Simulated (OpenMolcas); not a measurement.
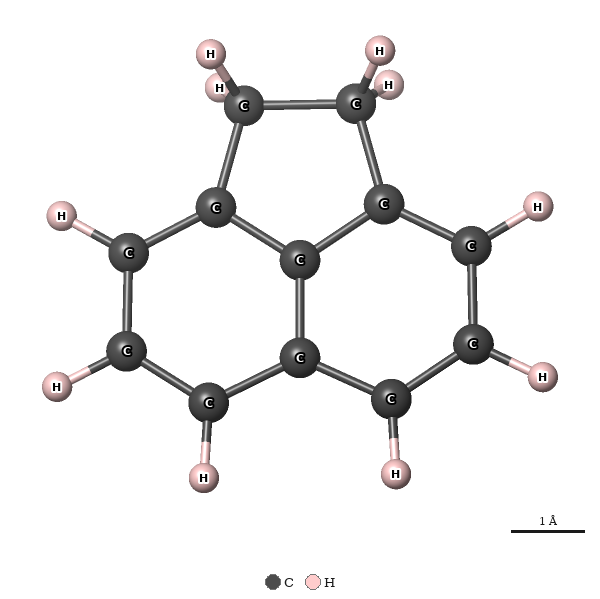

Fig. 1: The structure as given in the input (ball-and-stick view, seen at a tilt).

# C$_{12}$H$_{10}$: single-point calculation (part 1 of 2)

C$_{12}$H$_{10}$ (acenaphthene), SMILES c1cc2c3c(cccc3c1)CC2, computed with HF/ANO-XS-MB, RHF, DKH2 (OpenMolcas 26.06).

The geometry comes from this level: GFN2-xTB.

The input:
```
&GATEWAY
 COORD=mol.xyz
 BASIS=ANO-XS-MB
 GROUP=NoSym

&SEWARD
 RELATIVISTIC=R02E00

&SCF
 PRORBITALS=0
```

File mol.xyz:
```
22

C      1.099840    -2.484660     0.347400
C      1.841960    -1.478850    -0.305150
C      1.273000    -0.246980    -0.466820
C     -0.025620    -0.033140     0.022380
C     -0.477880     1.275130    -0.214220
C     -1.729740     1.624050     0.208350
C     -2.515300     0.655100     0.865230
C     -2.072820    -0.622000     1.098110
C     -0.785480    -1.015260     0.673450
C     -0.169040    -2.276110     0.824400
C      0.603510     2.037190    -0.929080
C      1.764990     1.024670    -1.101160
H      1.557350    -3.456220     0.471480
H      2.837920    -1.697650    -0.662000
H     -2.127510     2.616450     0.051840
H     -3.504430     0.939590     1.196370
H     -2.706080    -1.335160     1.606410
H     -0.704350    -3.074560     1.318430
H      0.915600     2.905050    -0.344560
H      0.247200     2.404340    -1.893510
H      2.676290     1.374680    -0.612280
H      2.000580     0.864340    -2.155080
```

Run as:
```bash
export MOLCAS_MEM=1860
pymolcas step1.input > step1.log
```

Log:
```
--- Start Module: gateway ---

                                              &GATEWAY

                       available to each process: 1.9 GB of memory, 1 thread

++    Symmetry information:
      ---------------------

                    Character Table for C1

                             E
                    a        1  x, y, xy, Rz, z, xz, Ry, yz, Rx, I
--

++    Basis set information:
      ----------------------

      Basis set label: C.ANO-XS...2S1P.

      Electronic valence basis set:
      ------------------
      Associated Effective Charge   6.000000 au
      Associated Actual Charge      6.000000 au
      Nuclear Model: Finite nucleus - Gaussian distribution
        Gaussian exponent, Xi/bohr**(-2):  6.80775E+08

      Shell  nPrim  nBasis  Cartesian Spherical Contaminant
         s       8       2        X
         p       4       1        X

      Basis set label: H.ANO-XS...1S.

      Electronic valence basis set:
      ------------------
      Associated Effective Charge   1.000000 au
      Associated Actual Charge      1.000000 au
      Nuclear Model: Finite nucleus - Gaussian distribution
        Gaussian exponent, Xi/bohr**(-2):  2.12482E+09

      Shell  nPrim  nBasis  Cartesian Spherical Contaminant
         s       4       1        X
--

++    Molecular structure info:
      -------------------------

                    ************************************************
                    **** Cartesian Coordinates / bohr, angstrom ****
                    ************************************************

     Center  Label                x              y              z                     x              y              z
        1      C1               2.078396      -4.695327       0.656491              1.099840      -2.484660       0.347400
        2      C2               3.480800      -2.794621      -0.576650              1.841960      -1.478850      -0.305150
        3      C3               2.405621      -0.466725      -0.882162              1.273000      -0.246980      -0.466820
        4      C4              -0.048415      -0.062626       0.042292             -0.025620      -0.033140       0.022380
        5      C5              -0.903062       2.409646      -0.404817             -0.477880       1.275130      -0.214220
        6      C6              -3.268735       3.069010       0.393724             -1.729740       1.624050       0.208350
        7      C7              -4.753228       1.237960       1.635048             -2.515300       0.655100       0.865230
        8      C8              -3.917062      -1.175410       2.075127             -2.072820      -0.622000       1.098110
        9      C9              -1.484342      -1.918563       1.272636             -0.785480      -1.015260       0.673450
       10      C10             -0.319439      -4.301225       1.557890             -0.169040      -2.276110       0.824400
       11      C11              1.140469       3.849731      -1.755707              0.603510       2.037190      -0.929080
       12      C12              3.335348       1.936346      -2.080891              1.764990       1.024670      -1.101160
       13      H13              2.942965      -6.531309       0.890968              1.557350      -3.456220       0.471480
       14      H14              5.362892      -3.208094      -1.250999              2.837920      -1.697650      -0.662000
       15      H15             -4.020411       4.944374       0.097963             -2.127510       2.616450       0.051840
       16      H16             -6.622413       1.775568       2.260812             -3.504430       0.939590       1.196370
       17      H17             -5.113750      -2.523087       3.035675             -2.706080      -1.335160       1.606410
       18      H18             -1.331029      -5.810076       2.491472             -0.704350      -3.074560       1.318430
       19      H19              1.730233       5.489749      -0.651124              0.915600       2.905050      -0.344560
       20      H20              0.467140       4.543544      -3.578215              0.247200       2.404340      -1.893510
       21      H21              5.057455       2.597769      -1.157042              2.676290       1.374680      -0.612280
       22      H22              3.780548       1.633366      -4.072511              2.000580       0.864340      -2.155080

                    *************************************************
                    **** InterNuclear Distances / bohr, angstrom ****
                    *************************************************

     Atom centers         bohr        angstrom
   14 H14       2 C2      2.041562        1.080348
   15 H15       6 C6      2.041931        1.080543
   17 H17       8 C8      2.042290        1.080733
   18 H18      10 C10     2.042430        1.080807
   13 H13       1 C1      2.042863        1.081037
   16 H16       7 C7      2.043148        1.081188
   20 H20      11 C11     2.063077        1.091733
   21 H21      12 C12     2.063141        1.091767
   22 H22      12 C12
   19 H19      11 C11     2.063391        1.091900
    3 C3        2 C2      2.582334        1.366512
    6 C6        5 C5      2.582409        1.366552
    8 C8        7 C7      2.591755        1.371498
   10 C10       1 C1      2.591805        1.371524
    9 C9        4 C4      2.649554        1.402084
    4 C4        3 C3      2.653338        1.404086
    5 C5        4 C4      2.653763        1.404311
    7 C7        6 C6      2.664085        1.409773
    2 C2        1 C1      2.664592        1.410042
    9 C9        8 C8      2.667283        1.411465
   10 C10       9 C9      2.667479        1.411569
   11 C11       5 C5      2.841613        1.503717
   12 C12       3 C3      2.841846        1.503840
   12 C12      11 C11     2.929895        1.550434
   20 H20      19 H19     3.325443        1.759749
   22 H22      21 H21     3.325737        1.759904
   13 H13      10 C10     4.007661        2.120763
   16 H16       8 C8      4.007701        2.120784
   18 H18       1 C1      4.029144        2.132131
   17 H17       7 C7      4.029541        2.132341
   15 H15       5 C5      4.049135        2.142710
   14 H14       3 C3      4.049271        2.142782
   13 H13       2 C2      4.050433        2.143397
   16 H16       6 C6      4.050452        2.143407
   22 H22       3 C3      4.059450        2.148168
   19 H19       5 C5      4.059796        2.148352
   21 H21       3 C3      4.061884        2.149456
   20 H20       5 C5      4.062195        2.149621
   15 H15       7 C7      4.078867        2.158443
   14 H14       1 C1      4.079006        2.158517
   17 H17       9 C9      4.079995        2.159040
   18 H18       9 C9      4.080801        2.159467
   19 H19      12 C12     4.152987        2.197666
   22 H22      11 C11     4.153297        2.197830
   20 H20      12 C12     4.155247        2.198862
   21 H21      11 C11     4.155550        2.199022
    5 C5        3 C3      4.410074        2.333711
   21 H21      19 H19     4.437331        2.348134
   22 H22      20 H20     4.437582        2.348268
   11 C11       4 C4      4.466853        2.363757
   12 C12       4 C4      4.466950        2.363808
    6 C6        4 C4      4.505675        2.384300
    4 C4        2 C2      4.505802        2.384367
   10 C10       4 C4      4.509569        2.386361
    8 C8        4 C4      4.509672        2.386416
    3 C3        1 C1      4.511719        2.387499
    7 C7        5 C5      4.511948        2.387620
    9 C9        7 C7      4.558574        2.412293
    9 C9        1 C1      4.558855        2.412442
   11 C11       3 C3      4.582083        2.424734
   12 C12       5 C5      4.582287        2.424842
    8 C8        6 C6      4.611132        2.440106
   10 C10       2 C2      4.611717        2.440415
   18 H18      13 H13     4.620477        2.445051
   17 H17      16 H16     4.621137        2.445400
   14 H14      13 H13     4.635497        2.452999
   16 H16      15 H15     4.635694        2.453104
    9 C9        3 C3      4.677906        2.475441
    9 C9        5 C5      4.678155        2.475573
   10 C10       8 C8      4.793865        2.536804
   12 C12       2 C2      4.966482        2.628149
   11 C11       6 C6      4.966956        2.628400
   18 H18      17 H17     5.040778        2.667465
    4 C4        1 C1      5.134441        2.717029
    7 C7        4 C4      5.134556        2.717090
   10 C10       3 C3      5.299358        2.804300
    8 C8        5 C5      5.299712        2.804487
   17 H17      10 C10     5.322691        2.816647
   18 H18       8 C8      5.323631        2.817144
    9 C9        6 C6      5.369584        2.841461
    9 C9        2 C2      5.370286        2.841833
   21 H21      20 H20     5.542483        2.932956
   22 H22      19 H19     5.548096        2.935926
   14 H14      12 C12     5.591503        2.958896
   15 H15      11 C11     5.591871        2.959090
   21 H21       2 C2      5.648059        2.988824
   20 H20       6 C6      5.648657        2.989140
   22 H22       2 C2      5.649599        2.989639
   19 H19       6 C6      5.651670        2.990735
--

            Nuclear Potential Energy            639.26385725 au

--- Stop Module: gateway /rc=_RC_ALL_IS_WELL_ ---

--- Start Module: seward ---

                                              &SEWARD

                       available to each process: 1.9 GB of memory, 1 thread

               SEWARD will generate:
                  Multipole Moment integrals up to order  2
                  Kinetic Energy integrals
                  Nuclear Attraction integrals (finite nuclei - Gaussian type)
                  One-Electron Hamiltonian integrals
                  Velocity integrals
                  Relativistic Douglas-Kroll-Hess integrals:
                    - Parametrization         : EXP
                    - DKH order of Hamiltonian: 2
                    - DKH order of Properties : 0
                         - multipole moment operators
                         - electric potential operators
                         - contact operators
                  Orbital angular momentum around ( -0.1608  -0.2077   0.1379 )
                  Velocity quadrupole around ( -0.1608  -0.2077   0.1379 )
                  Two-Electron Repulsion integrals

                   Integrals are discarded if absolute value <: 1.00E-14
                   Integral cutoff threshold is set to       <: 1.00E-16

            Nuclear Potential Energy            639.26385725 au

      Basis set specifications :
      Symmetry species         a
      Basis functions           70

--- Stop Module: seward /rc=_RC_ALL_IS_WELL_ ---
--- Module seward spent 3 seconds ---

--- Start Module: scf ---

                                                &SCF

                       available to each process: 1.9 GB of memory, 1 thread

++    Input section:
      --------------

      Header of the integral files:
```

The OpenMolcas run behind this (22 atoms in its input) took 5.7 s (wall time) on one thread of Arm Neoverse V1. The host was shared, so the time is rough.
